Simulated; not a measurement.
# Dielectric response of CaO (110) films, part 2 of 7

Wanted: ε of rocksalt CaO (110) by finite fields on slabs, and the band edges against the vacuum where run.

Plane-wave DFT, PBEsol, built-in PAW.

So far, gap on the k-mesh (eV): step 2 (relaxation, 10 atoms, units 5) 2.15.

## (3) The relaxed film, single point, 10 atoms, units 5

The film was relaxed beforehand; a single point on the relaxed positions gives its levels and potential.

input.yaml reads:

```yaml
crystal:
  lattice:
    - [3.40118362, 0.0, 0.0]
    - [0.0, 4.81, 0.0]
    - [0.0, 0.0, 24.802367235]
  atoms:
    - { symbol: Ca, position: [0.5, 0.5, 0.3692276862] }
    - { symbol: O, position: [0.5, 0.0, 0.370250431] }
    - { symbol: Ca, position: [0.0, 0.0, 0.4299743354] }
    - { symbol: O, position: [0.0, 0.5, 0.4296118352] }
    - { symbol: Ca, position: [0.5, 0.5, 0.4999999998] }
    - { symbol: O, position: [0.5, 0.0, 0.5000000004] }
    - { symbol: Ca, position: [0.0, 0.0, 0.5700256646] }
    - { symbol: O, position: [0.0, 0.5, 0.5703881649] }
    - { symbol: Ca, position: [0.5, 0.5, 0.6307723138] }
    - { symbol: O, position: [0.5, 0.0, 0.6297495687] }
kpoints:
  mp_grid: { grid: [8, 6, 1] }
hamiltonian:
  xc: pbesol
scf:
  occupations: { method: fixed }
  convergence: { dr2_threshold: 1.0e-09 }
efield:
  axis: 3
  dipole_correction: true
  ramp_position: 0.97
  ramp_width: 0.06
output:
  eigenvalues: true
  write_potential: true
  write_density: true
  volumetric_format: npy
```

Command:

```console
$ dft run input.yaml --threads 4 --pin off --max-ram 16384MiB --backend cpu --events-out ev --progress --plain --runs-dir out
```

Numbers of over 12 decimals in the logs are rounded to 6 here.

Log:

```text
[...]
Crystal: 10 atoms, lattice volume = 405.759 Å³
Basis set: ecut = 420 eV, 7901 PW (Γ)
Bands: 50, of which v1, the nominal top of the filled ones, is band 40 counted from 1 (39 counted from 0)
Symmetry: 4 space group operations
k-points: 20 of 48
[...]
SCF iter   1: F=—  HF=-11787.244741 eV  |F-HF|=—  |Δ(HF+E_count)|=         —  Δρ=7.55e-3  dr2=2.17e-1  ethr=1.77e-3  p=-0.000 e·Å  D=-9.67e-10 V/Å  ΔV_dip=0.00 eV  dr2_dipole=2.67e-10  V_vac-E_F(+/−)=3.80/3.80 eV  ⟨swp⟩=6.5  Hψ=4606  notcnv=0  defer=151
[...]
SCF iter  10: F=-11787.197859 eV  HF=-11787.197859 eV  |F-HF|=1.91e-10  |Δ(HF+E_count)|=   6.11e-9  Δρ=2.82e-7  dr2=2.35e-10  ethr=1.25e-12  p=-0.000 e·Å  D=-2.07e-8 V/Å  ΔV_dip=0.00 eV  dr2_dipole=3.09e-15  V_vac-E_F(+/−)=3.58/3.58 eV  ⟨swp⟩=22.8  Hψ=5959  notcnv=0
SCF 1 converged in 10 iterations: F = -11787.197859 eV  dr2 = 2.35e-10
[...]
SCF converged after 10 iterations
Free energy (F): -11787.197859 eV
[...]
Internal energy: -11787.197859 eV  (E = F + TS)
E sigma→0 (E₀):  -11787.197859 eV
Fermi energy:    0.477932 eV
Dipole field:    D = 0.000000 V/Å  (p = 0.000000 e·Å, saw-weighted, corrected)
Work function:   Φ+ = 3.5793 eV   Φ− = 3.5793 eV
[...]
--- Band table (eV; the first three rows and the last of 20) ---
  k-point 0: bands = [... 36 lower, -0.0613, 0.1232, 0.2312, 0.4779, 2.6313, 2.8223, 3.5292, 4.0776, ... 6 higher]
  k-point 1: bands = [... 36 lower, -0.4269, 0.1125, 0.1964, 0.4386, 2.7990, 2.9503, 3.6041, 4.2563, ... 6 higher]
  k-point 2: bands = [... 36 lower, -0.5265, 0.0713, 0.1295, 0.3642, 3.1488, 3.2623, 3.7719, 4.7502, ... 6 higher]
  k-point 19: bands = [... 36 lower, -0.5904, -0.4987, -0.0989, -0.0965, 4.4426, 4.4511, 5.6828, 5.8203, ... 6 higher]
```

It took 15 s on 4 threads of Arm Neoverse V1, shared host; peak memory 0.96 GiB.

This step gave:

```
gap on the k-mesh             : 2.153 eV
dipole along the normal       : 7.14e-8 e·Å
electron affinity, upper face : 1.426 eV
```

Running mean over 1.701 Å of the planar mean; the ramp of the sawtooth is left out. Electron's electrostatic potential energy less the highest filled level against z:

```
z (Å)  electron's electrostatic potential energy less the highest filled level (eV)
    4                                                                          3.58
    5                                                                          3.58
    6                                                                          3.56
    7                                                                          3.44
    8                                                                          1.49
    9                                                                         -4.01
   10                                                                         -5.72
   11                                                                         -4.40
   12                                                                         -4.35
   13                                                                         -4.28
   14                                                                         -4.55
   15                                                                         -5.69
   16                                                                         -3.36
   17                                                                          2.36
   18                                                                          3.49
   19                                                                          3.57
   20                                                                          3.58
   21                                                                          3.58
```

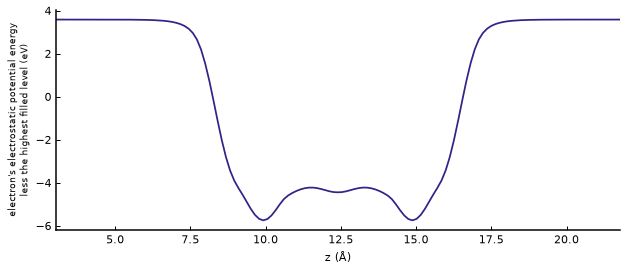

Electron's electrostatic potential energy less the highest filled level against z.

The gap is 2.15 eV, with the valence edge 3.58 eV and the conduction edge 1.43 eV under the upper vacuum level.

## (4) Atoms held, 10 atoms, units 5, field 0.05 V/Å

A sawtooth potential applies the field, turning back in the middle of the vacuum. With the dipole correction the typed value is the field outside the slab. The induced dipole is small, so the SCF threshold is tight.

input.yaml, as its differences from that of step 3:

```diff
@@ -22,3 +22,3 @@
   occupations: { method: fixed }
-  convergence: { dr2_threshold: 1.0e-09 }
+  convergence: { dr2_threshold: 1.0e-10 }
 efield:
@@ -28,4 +28,4 @@
   ramp_width: 0.06
+  amplitude: 0.05
 output:
-  eigenvalues: true
   write_potential: true
```

Log:

```text
[...]
Crystal: 10 atoms, lattice volume = 405.759 Å³
Basis set: ecut = 420 eV, 7901 PW (Γ)
Bands: 50, of which v1, the nominal top of the filled ones, is band 40 counted from 1 (39 counted from 0)
Symmetry: 4 space group operations
k-points: 20 of 48
[...]
SCF iter   1: F=—  HF=-11798.861771 eV  |F-HF|=—  |Δ(HF+E_count)|=         —  Δρ=8.29e-2  dr2=4.01e1  ethr=3.10e-3  p=0.044 e·Å  D=1.97e-2 V/Å  ΔV_dip=-0.49 eV  dr2_dipole=3.94e-4  V_vac-E_F(+/−)=13.41/12.77 eV  ⟨swp⟩=8.3  Hψ=4774  notcnv=0  defer=156
[...]
SCF iter  15: F=-11787.198690 eV  HF=-11787.198690 eV  |F-HF|=3.64e-11  |Δ(HF+E_count)|=  1.89e-10  Δρ=8.29e-8  dr2=1.81e-11  ethr=1.00e-12  p=0.033 e·Å  D=1.48e-2 V/Å  ΔV_dip=-0.37 eV  dr2_dipole=6.46e-14  V_vac-E_F(+/−)=3.94/3.18 eV  ⟨swp⟩=21.1  Hψ=5381  notcnv=0
SCF 1 converged in 15 iterations: F = -11787.198690 eV  dr2 = 1.81e-11
[...]
SCF converged after 15 iterations
[...]
Free energy (F): -11787.198690 eV
[...]
Internal energy: -11787.198690 eV  (E = F + TS)
E sigma→0 (E₀):  -11787.198690 eV
Fermi energy:    0.482564 eV
Dipole field:    D = 0.014828 V/Å  (p = 0.033249 e·Å, saw-weighted, corrected)
Work function:   not extracted (applied field tilts the vacuum); planar V_es + V_field profile in the machine report
[...]
--- Band table (eV; the first three rows and the last of 20) ---
  k-point 0: bands = [... 36 lower, -0.0459, 0.1247, 0.2262, 0.4826, 2.5934, 2.8560, 3.5272, 3.9844, ... 6 higher]
  k-point 1: bands = [... 36 lower, -0.3927, 0.1141, 0.1913, 0.4433, 2.7546, 2.9908, 3.6026, 4.1589, ... 6 higher]
  k-point 2: bands = [... 36 lower, -0.5280, 0.0728, 0.1242, 0.3691, 3.1014, 3.3064, 3.7711, 4.6302, ... 6 higher]
  k-point 19: bands = [... 36 lower, -0.6034, -0.4861, -0.1399, -0.0562, 4.3905, 4.5025, 5.6784, 5.8170, ... 6 higher]
```

It took 19 s on 4 threads; peak memory 0.94 GiB.

This step gave:

* gap on the k-mesh: 2.111 eV
* dipole along the normal: 0.03325 e·Å

The dipole is 0.0332 e·Å, and the gap on the mesh 2.111 eV.

## (5) Atoms held, 10 atoms, units 5, field -0.05 V/Å

input.yaml, as its differences from that of step 4:

```diff
@@ -28,3 +28,3 @@
   ramp_width: 0.06
-  amplitude: 0.05
+  amplitude: -0.05
 output:
```

Log:

```text
[...]
Crystal: 10 atoms, lattice volume = 405.759 Å³
Basis set: ecut = 420 eV, 7901 PW (Γ)
Bands: 50, of which v1, the nominal top of the filled ones, is band 40 counted from 1 (39 counted from 0)
Symmetry: 4 space group operations
k-points: 20 of 48
[...]
k-point 0: bands = [... 36 lower, -0.0459, 0.1247, 0.2262, 0.4826, 2.5934, 2.8560, 3.5272, 3.9844, ... 6 higher]
  k-point 1: bands = [... 36 lower, -0.3927, 0.1141, 0.1913, 0.4433, 2.7546, 2.9908, 3.6026, 4.1589, ... 6 higher]
  k-point 2: bands = [... 36 lower, -0.5280, 0.0728, 0.1242, 0.3691, 3.1014, 3.3064, 3.7711, 4.6302, ... 6 higher]
  k-point 19: bands = [... 36 lower, -0.6034, -0.4861, -0.1399, -0.0562, 4.3905, 4.5025, 5.6784, 5.8170, ... 6 higher]
[key lines of the parts left out:]
SCF converged after 15 iterations
Free energy (F): -11787.198690 eV
Fermi energy:    0.482564 eV
Dipole field:    D = -0.014828 V/Å  (p = -0.033249 e·Å, saw-weighted, corrected)
```

It took 19 s on 4 threads; peak memory 0.95 GiB; 75 s of CPU time.

The dipole is -0.0332 e·Å, and the gap on the mesh 2.111 eV.

## (6) Response with the atoms held, 10 atoms, units 5

This step: plane-wave DFT, PBEsol, built-in PAW; response to a field along the normal, atoms held.

The two fields give this film's response with the atoms held: the electronic part.

Numbers from this step:

```yaml
equivalent_conductor_thickness_p_eps_0ae: 7.355 Å
distance_between_the_outer_atoms: 6.487 Å
thickness: 8.503 Å
```

Local field over the applied field, running mean. From the potentials at -0.05 and 0.05 V/Å; running mean over 1.701 Å, taken twice. The local field over applied field by z:

```
z (Å)  local field over applied field
    5                           0.991
    6                           0.956
    7                           0.821
    8                           0.531
    9                           0.253
   10                           0.189
   11                           0.245
   12                           0.267
   13                           0.266
   14                           0.234
   15                           0.185
   16                           0.293
   17                           0.596
   18                           0.861
   19                           0.967
   20                           0.994
```

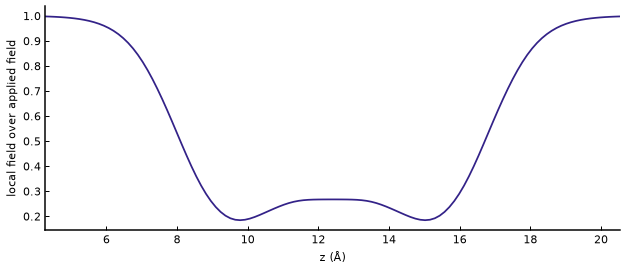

Local field over applied field, plotted against z.

The induced electron density oscillates, so the rows of the table below give means over windows of 1 Å about each position, cut where the curve ends. Its maxima inside the range that stand out by 2 % of the span (Å: e/Å³ per V/Å): 8.3: 0.00287, 9.2: 0.00130, 10.2: -4.1e-4, 10.9: -4.0e-4, 11.8: 9.8e-4, 12.5: 1.9e-4, 13.6: 8.1e-4, 14.3: 7.6e-4, 15.0: 7.7e-4, 15.8: -2.1e-4. Its minima: 9.0: 2.1e-4, 9.8: -7.7e-4, 10.5: -7.6e-4, 11.2: -8.1e-4, 12.3: -1.9e-4, 13.0: -9.8e-4, 13.9: 4.0e-4, 14.6: 4.1e-4, 15.6: -0.00130, 16.5: -0.00287.

Electrons, planar mean, per unit field. The induced electron density by z; means over each step:

```
z (Å)  induced electron density (e/Å³ per V/Å)
    5                                   5.0e-5
    6                                   2.6e-4
    7                                  0.00106
    8                                  0.00252
    9                                   9.9e-4
   10                                  -5.5e-4
   11                                  -5.3e-4
   12                                   3.8e-4
   13                                  -3.4e-4
   14                                   6.1e-4
   15                                   2.9e-4
   16                                 -0.00140
   17                                 -0.00232
   18                                  -8.2e-4
   19                                  -1.9e-4
   20                                  -3.6e-5
```

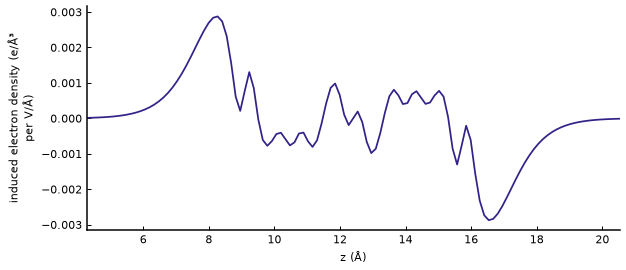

Induced electron density, plotted against z.

By hand: between -0.05 and 0.05 V/Å the dipole changes by 0.06650 e·Å, a slope of 0.6650 e·Å²/V. A perfect conductor of thickness t has p = ε₀AEt, so t = 180.95 × 0.6650 / 16.360 = 7.36 Å (e/ε₀ = 180.95 V·Å, A in Å²).

The induced dipole is that of a conductor 7.36 Å thick.

## (7) Field on, atoms free, 10 atoms, field 0.05 V/Å

This step: plane-wave DFT, PBEsol, built-in PAW.

Now the atoms may follow the field. A weak field makes forces of meV/Å to tens of meV/Å, so the force tolerance is set well below the usual one.

input.yaml, as its differences from that of step 5:

```diff
@@ -28,3 +28,6 @@
   ramp_width: 0.06
-  amplitude: -0.05
+  amplitude: 0.05
+relax:
+  f_tol: 0.0006
+  max_steps: 70
 output:
```

Log:

```text
[...]
Crystal: 10 atoms, lattice volume = 405.759 Å³
Basis set: ecut = 420 eV, 7901 PW (Γ), exchange–correlation on 48×72×360 points (8 copies of the dense FFT grid, shifted against one another)
Bands: 50, of which v1, the nominal top of the filled ones, is band 40 counted from 1 (39 counted from 0)
Symmetry: 4 space group operations
k-points: 20 of 48
[...]
SCF iter   1: F=—  HF=-11798.861321 eV  |F-HF|=—  |Δ(HF+E_count)|=         —  Δρ=8.29e-2  dr2=4.01e1  ethr=3.10e-3  p=0.044 e·Å  D=1.97e-2 V/Å  ΔV_dip=-0.49 eV  dr2_dipole=3.94e-4  V_vac-E_F(+/−)=13.41/12.77 eV  ⟨swp⟩=8.3  Hψ=4776  notcnv=0  defer=154
[...]
SCF iter  15: F=-11787.198683 eV  HF=-11787.198683 eV  |F-HF|=6.55e-11  |Δ(HF+E_count)|=  1.80e-10  Δρ=9.00e-8  dr2=2.16e-11  ethr=1.00e-12  p=0.033 e·Å  D=1.48e-2 V/Å  ΔV_dip=-0.37 eV  dr2_dipole=1.65e-13  V_vac-E_F(+/−)=3.94/3.18 eV  ⟨swp⟩=7.0  Hψ=5230  notcnv=0
SCF 1 converged in 15 iterations: F = -11787.198683 eV  dr2 = 2.16e-11
[...]
relax step   1: F+E_penalty+E_count = -11787.19868311 eV  Δ(F+E_penalty+E_count) = +0.000e0 eV  max|allowed force component| = 3.187e-2 eV/Å  Δτ_max = 0.0000 Å  (15 SCF iters, accepted)
[...]
SCF iter   9: F=-11787.198599 eV  HF=-11787.198599 eV  |F-HF|=1.09e-10  |Δ(HF+E_count)|=  3.86e-10  Δρ=1.22e-7  dr2=4.69e-11  ethr=1.00e-12  p=0.048 e·Å  D=2.16e-2 V/Å  ΔV_dip=-0.54 eV  dr2_dipole=7.33e-13  V_vac-E_F(+/−)=3.86/3.26 eV  ⟨swp⟩=7.2  Hψ=5331  notcnv=0
SCF 2 converged in 9 iterations: F = -11787.198599 eV  dr2 = 4.69e-11
[...]
relax step   2: F+E_penalty+E_count = -11787.19859910 eV  Δ(F+E_penalty+E_count) = +8.401e-5 eV  max|allowed force component| = 3.159e-2 eV/Å  Δτ_max = 0.0062 Å  (9 SCF iters, rejected (line search))
SCF iter   1: F=—  HF=-11787.198897 eV  |F-HF|=—  |Δ(HF+E_count)|=         —  Δρ=1.87e-4  dr2=2.63e-4  ethr=5.67e-6  p=0.048 e·Å  D=2.16e-2 V/Å  ΔV_dip=-0.54 eV  dr2_dipole=9.02e-5  V_vac-E_F(+/−)=3.86/3.26 eV  ⟨swp⟩=4.0  Hψ=1980  notcnv=0  defer=157
[...]
SCF iter   9: F=-11787.198887 eV  HF=-11787.198887 eV  |F-HF|=8.73e-11  |Δ(HF+E_count)|=  3.04e-10  Δρ=7.15e-8  dr2=1.45e-11  ethr=1.00e-12  p=0.041 e·Å  D=1.84e-2 V/Å  ΔV_dip=-0.46 eV  dr2_dipole=6.62e-13  V_vac-E_F(+/−)=3.90/3.22 eV  ⟨swp⟩=7.0  Hψ=5124  notcnv=0
SCF 3 converged in 9 iterations: F = -11787.198887 eV  dr2 = 1.45e-11
relax step   3: F+E_penalty+E_count = -11787.19888743 eV  Δ(F+E_penalty+E_count) = -2.043e-4 eV  max|allowed force component| = 3.564e-3 eV/Å  Δτ_max = 0.0025 Å  (9 SCF iters, accepted)
[...]
relax step   4: F+E_penalty+E_count = -11787.19879805 eV  Δ(F+E_penalty+E_count) = +8.938e-5 eV  max|allowed force component| = 2.941e-2 eV/Å  Δτ_max = 0.0021 Å  (8 SCF iters, rejected (line search))
SCF iter   1: F=—  HF=-11787.198860 eV  |F-HF|=—  |Δ(HF+E_count)|=         —  Δρ=9.32e-5  dr2=1.32e-4  ethr=1.59e-6  p=0.045 e·Å  D=2.01e-2 V/Å  ΔV_dip=-0.50 eV  dr2_dipole=3.97e-5  V_vac-E_F(+/−)=3.88/3.24 eV  ⟨swp⟩=2.2  Hψ=1666  notcnv=0  defer=159
[...]
SCF iter   8: F=-11787.198889 eV  HF=-11787.198889 eV  |F-HF|=1.44e-10  |Δ(HF+E_count)|=  4.04e-10  Δρ=1.23e-7  dr2=3.00e-11  ethr=1.00e-12  p=0.041 e·Å  D=1.85e-2 V/Å  ΔV_dip=-0.46 eV  dr2_dipole=6.97e-13  V_vac-E_F(+/−)=3.90/3.23 eV  ⟨swp⟩=7.0  Hψ=5526  notcnv=0
SCF 5 converged in 8 iterations: F = -11787.198889 eV  dr2 = 3.00e-11
relax step   5: F+E_penalty+E_count = -11787.19888881 eV  Δ(F+E_penalty+E_count) = -1.387e-6 eV  max|allowed force component| = 3.847e-4 eV/Å  Δτ_max = 0.0003 Å  (8 SCF iters, accepted)
NSCF: frozen V_eff on 20 k-points
the band table was solved once a step of the walk had ended and its energy, with any forces and stress, was formed, with the checks that follow a solve (6091 applications of the Hamiltonian). They found nothing against the state; the energy, forces and stress were not computed again (output.eigenvalues in the input reference)
[...]
SCF converged after 8 iterations
[...]
Free energy (F): -11787.198889 eV
[...]
Internal energy: -11787.198889 eV  (E = F + TS)
E sigma→0 (E₀):  -11787.198889 eV
Fermi energy:    0.477984 eV
Dipole field:    D = 0.018502 V/Å  (p = 0.041487 e·Å, saw-weighted, corrected)
Work function:   not extracted (applied field tilts the vacuum); planar V_es + V_field profile in the machine report
[...]
--- Forces (eV/Å), atoms counted from 1 ---
  atom   1  Ca     0.00000000     0.00000000    -0.00032444
  atom   2  O      0.00000000     0.00000000    -0.00012927
  atom   3  Ca     0.00000000     0.00000000     0.00025951
  atom   4  O      0.00000000     0.00000000     0.00038521
  atom   5  Ca     0.00000000     0.00000000    -0.00010397
  atom   6  O      0.00000000     0.00000000    -0.00022691
  atom   7  Ca     0.00000000     0.00000000     0.00009101
  atom   8  O      0.00000000     0.00000000     0.00023487
  atom   9  Ca     0.00000000     0.00000000    -0.00027633
  atom  10  O      0.00000000     0.00000000     0.00009560
  max |Σ_I F_I| component: 5.28e-6 eV/Å
--- Band table (eV; the first three rows and the last of 20) ---
  k-point 0: bands = [... 36 lower, -0.0602, 0.1232, 0.2310, 0.4780, 2.6187, 2.8331, 3.5287, 4.0193, ... 6 higher]
  k-point 1: bands = [... 36 lower, -0.4200, 0.1125, 0.1962, 0.4386, 2.7839, 2.9639, 3.6038, 4.1949, ... 6 higher]
  k-point 2: bands = [... 36 lower, -0.5266, 0.0713, 0.1293, 0.3643, 3.1336, 3.2768, 3.7721, 4.6675, ... 6 higher]
  k-point 19: bands = [... 36 lower, -0.5916, -0.4977, -0.1110, -0.0846, 4.4259, 4.4683, 5.6827, 5.8202, ... 6 higher]
--- Relaxed structure (5 steps of the walk, 3 accepted, 0 SCFs on fresh bases) ---
  F+E_penalty+E_count = -11787.19888881 eV   max|allowed force component| = 3.847e-4 eV/Å
  atoms:
    - { symbol: Ca, position: [0.5, 0.5, 0.369316] }
    - { symbol: O, position: [0.5, 0.0, 0.370149] }
    - { symbol: Ca, position: [0.0, 0.0, 0.429981] }
    - { symbol: O, position: [0.0, 0.5, 0.429623] }
    - { symbol: Ca, position: [0.5, 0.5, 0.500088] }
    - { symbol: O, position: [0.5, 0.0, 0.499901] }
    - { symbol: Ca, position: [0.0, 0.0, 0.570033] }
    - { symbol: O, position: [0.0, 0.5, 0.570400] }
    - { symbol: Ca, position: [0.5, 0.5, 0.630862] }
    - { symbol: O, position: [0.5, 0.0, 0.629648] }
```

The job ended after 50 s (4 threads; peak memory 0.87 GiB; 3.3 min of CPU time).

No atom moved by 0.005 Å in the relaxation.

Numbers from this step:

```
gap on the k-mesh       : 2.141 eV
dipole along the normal : 0.04149 e·Å
```

The relaxation took 5 steps and lowered the energy by 2.1e-4 eV; the largest force on the free atoms ends at 3.8e-4 eV/Å.

The dipole is 0.0415 e·Å, and the gap on the mesh 2.141 eV.

## (8) Relaxing in the field, 10 atoms, field -0.05 V/Å

The opposite sign, again from the field-free geometry; the difference of the two cancels what relaxes without a field.

input.yaml, as its differences from that of step 7:

```diff
@@ -28,3 +28,3 @@
   ramp_width: 0.06
-  amplitude: 0.05
+  amplitude: -0.05
 relax:
```

Log:

```text
[...]
Crystal: 10 atoms, lattice volume = 405.759 Å³
Basis set: ecut = 420 eV, 7901 PW (Γ), exchange–correlation on 48×72×360 points (8 copies of the dense FFT grid, shifted against one another)
Bands: 50, of which v1, the nominal top of the filled ones, is band 40 counted from 1 (39 counted from 0)
Symmetry: 4 space group operations
k-points: 20 of 48
[...]
- { symbol: O, position: [0.5, 0.0, 0.370352] }
    - { symbol: Ca, position: [0.0, 0.0, 0.429967] }
    - { symbol: O, position: [0.0, 0.5, 0.429600] }
    - { symbol: Ca, position: [0.5, 0.5, 0.499912] }
    - { symbol: O, position: [0.5, 0.0, 0.500099] }
    - { symbol: Ca, position: [0.0, 0.0, 0.570019] }
    - { symbol: O, position: [0.0, 0.5, 0.570377] }
    - { symbol: Ca, position: [0.5, 0.5, 0.630684] }
    - { symbol: O, position: [0.5, 0.0, 0.629851] }
[key lines of the parts left out:]
SCF converged after 8 iterations
Free energy (F): -11787.198889 eV
Fermi energy:    0.477984 eV
Dipole field:    D = -0.018502 V/Å  (p = -0.041488 e·Å, saw-weighted, corrected)
```

It took 49 s on 4 threads; peak memory 0.87 GiB.

Hardly anything moved in the relaxation; the energy changed by under 0.2 meV an atom.

The relaxation took 5 steps and lowered the energy by 2.1e-4 eV; the largest force on the free atoms ends at 3.8e-4 eV/Å.

The dipole is -0.0415 e·Å, and the gap on the mesh 2.141 eV.

(Continued in part 3 of 7.)

[Logs are printed without paths, hosts, clocks, repeated set-up lines and the standing remarks that a program may print on its own settings, such as how far it seeks lower states.]

[Hosts, paths, dates, database ids (printed as entryN), source tags and the programs' standing remarks are cut or masked in the printed files.]

[Maps of the electrostatic potential energy from the program leave out the sawtooth potential of an applied field or a dipole correction, so their vacuum need not be flat; planar profiles and work functions include it.]
